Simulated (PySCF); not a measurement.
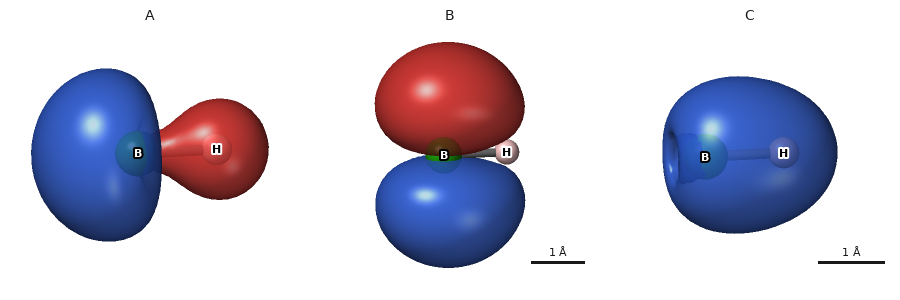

Figure. BH. Three frontier orbitals, each drawn at the value that holds 80 % of its norm (blue and red are the two phases), in no order; of a degenerate pair one member is drawn.

Level of theory: PySCF 2.14.0, PBE0/def2-TZVPPD, non-relativistic Hamiltonian with scalar-relativistic core potentials where named, at a bond length of 1.241 Å.

Question: Label each orbital by symmetry, say whether it is occupied, and order them by energy.

Answer: Orbital C: σ, occupied, −13.53 eV; shared between the atoms (B 65 %, H 35 %).
Orbital A: σ, occupied, −6.68 eV; mainly on B (90 %).
Orbital B: π, empty, −2.35 eV; mainly on B (100 %).
